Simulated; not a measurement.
# Nb₂CS₂ MXene monolayer from above and from the side

Nb₂CS₂ MXene monolayer; a = 3.223 Å in the plane. The atoms were relaxed with LDA.

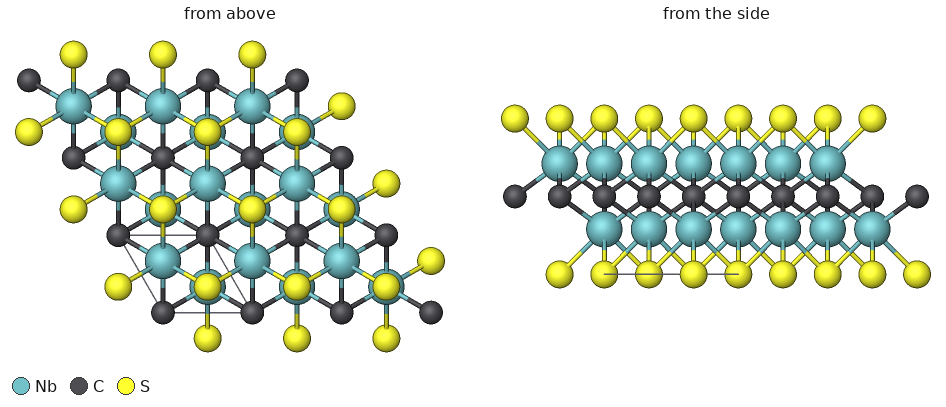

From bottom to top the planes hold S, Nb, C, Nb, S, and the layer measures 5.62 Å from the lowest to the highest nuclei. Each Nb has three C and three S neighbours, 2.20–2.47 Å away, at the corners of a distorted octahedron. Seen from above, the upper and lower neighbours of Nb show at different places, turned by about 60°, which tells the octahedron from a prism.

The run (relaxation of atoms, LDA, Nb2CS2, 5 atoms, charge +0.053982, k-mesh 18×18×1, cutoff 420 eV) took 45 s on 4 threads of Intel Xeon Platinum 8259CL at 2.50GHz (Skylake/Cascade Lake), shared host.
